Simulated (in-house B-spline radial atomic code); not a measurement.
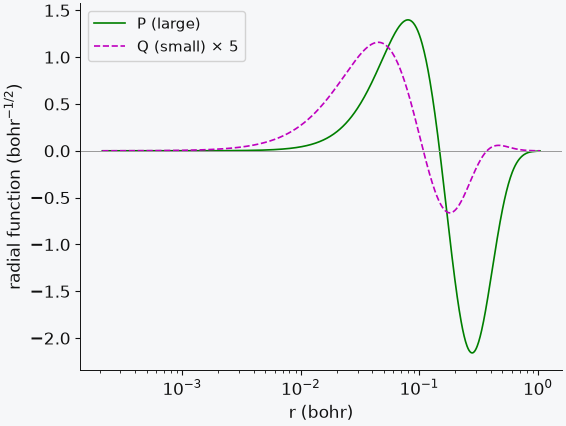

The Am⁶⁰⁺ ion in the configuration [Ar] 3d10 4s1 4p5 4d1 (open shells shared over both j by 2j + 1). Level of theory: Dirac-Hartree-Fock, average of configuration, Fermi nucleus, basis-set limit. Computed with an in-house B-spline radial code.

The plot shows the large and small radial components of one occupied spinor.

**Which spinor (n, l, j) is it?**

It is 4d3/2. The spinor has κ = 2: the large component has l = 2 and 1 radial node (r = 0.148 bohr), the small one has l = 1. The small component carries 0.45 % of the norm; ⟨r⟩ = 0.283 bohr and the eigenvalue is −3804 eV. The nodes of P give n − l − 1 and its extent picks the shell; Q has as many nodes as P for κ < 0 and one more for κ > 0.

Run time: the run behind this needed 0.87 s of wall time on one thread (processor not recorded).
